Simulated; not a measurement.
# NaRh2: one candidate structure

Where does NaRh2 go from the start given, TbCd2 type (P6/mmm, No. 191)?

Program: an electronic-structure code. Level of theory: DFT PBE, scalar-relativistic, plane waves, PAW. These are calculated values, not measurements.

### Step 1. Starting point

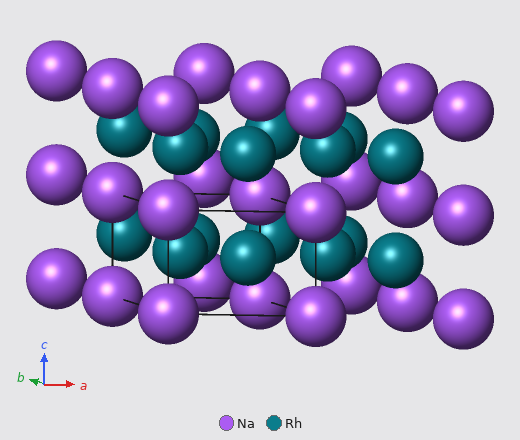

Start, viewed slightly off an axis; sodium purple, rhodium blue. 2×2×2 cells are drawn. Atoms on the faces are drawn again on the opposite ones.

As a file:

```
Na Rh
1.0
     4.13070    0.00000    0.00000
    -2.06535    3.57729    0.00000
     0.00000    0.00000    2.90539
Na Rh
1 2
Cartesian
  0.0000 0.0000 0.0000
  0.0000 2.3849 1.4527
  2.0654 1.1924 1.4527
```

### Step 2. A first look at the start

Contents of input.yaml:

```yaml
crystal:
  lattice:
    - [4.1307022238, 0.0, 0.0]
    - [-2.0653511119, 3.5772930613, 0.0]
    - [0.0, 0.0, 2.9053880665]
  atoms:
    - { symbol: Na, position: [0.0, 0.0, 0.0] }
    - { symbol: Rh, position: [0.3333333333, 0.6666666667, 0.5] }
    - { symbol: Rh, position: [0.6666666667, 0.3333333333, 0.5] }
basis:
  ecutwfc: 420
kpoints:
  mp_grid: { grid: [6, 6, 6] }
hamiltonian:
  xc: pbe
scf:
  occupations: { method: gaussian, width: 0.1 }
  lower_state_search: "off"
output:
  forces: true
  stress: true
  eigenvalues: true
```

Run with:

```bash
$ dft run input.yaml --threads 1 --pin off --max-ram 2560MiB --backend cpu --events-out ev --progress --plain --runs-dir out
```

What it wrote, cut to the lines that bear on the results:

```text
Warning: RAYON_NUM_THREADS=1 ignored (pool sized by the plan → 1); use --threads N
[...]
Pseudopotentials: kind: paw
Pseudopotential: Na, paw, valence charge 9, recommended cutoff 420 eV (normal), Na.paw
Pseudopotential: Rh, paw, valence charge 17, recommended cutoff 420 eV (normal), Rh.paw
Functional definition: PBE
[...]
Crystal: 3 atoms, lattice volume = 42.932 Å³
Basis set: ecut = 420 eV, 825 PW (Γ), exchange–correlation on 60×60×40 points (8 copies of the dense FFT grid, shifted against one another)
Bands: 26, of which v1, the nominal top of the filled ones, is band 22 counted from 1 (21 counted from 0)
Symmetry: 24 space group operations
Space group: P6/mmm (ITA 191), of the structure as read, at distance tolerance 3.5e-5 Å
[...]
SCF iter   6: F=-14290.121104 eV  HF=-14290.121104 eV  |F-HF|=7.32e-9  |Δ(HF+E_count)|=   4.21e-8  Δρ=1.30e-5  dr2=5.26e-8  ethr=2.33e-10  ⟨swp⟩=3.9  Hψ=3088  notcnv=0
[...]
SCF converged after 6 iterations
Free energy (F): -14290.121104 eV
[...]
E sigma→0 (E₀):  -14290.111759 eV
Entropy (-TS):   -0.018691 eV (-6.230 meV/atom)
Fermi energy:    16.260167 eV
[...]
--- Forces (eV/Å), atoms counted from 1 ---
  atom   1  Na    -0.00000000     0.00000000     0.00000000
  atom   2  Rh     0.00000000     0.00000000     0.00000000
  atom   3  Rh     0.00000000    -0.00000000     0.00000000
[...]
--- Stress (GPa, compression-positive) ---
       35.325417       0.000000       0.000000
        0.000000      35.325417       0.000000
        0.000000       0.000000       3.802226
  P = ⅓ Tr σ = 24.8177 GPa (248.177 kbar)
--- Band table (eV; the first three rows and the last of 28) ---
[... band rows left out ...]
[...]
```

Wall time 0.86 s (1 thread of Intel Xeon 6975P-C (Granite Rapids), shared host); peak memory 0.35 GiB.

The probe gives pressure 24.8 GPa, largest force 0.00 eV/Å, gap on this mesh none (metal). Stress or forces are large, so a loose relaxation on a coarse mesh comes first.

(Continued in part 2 of 4.)
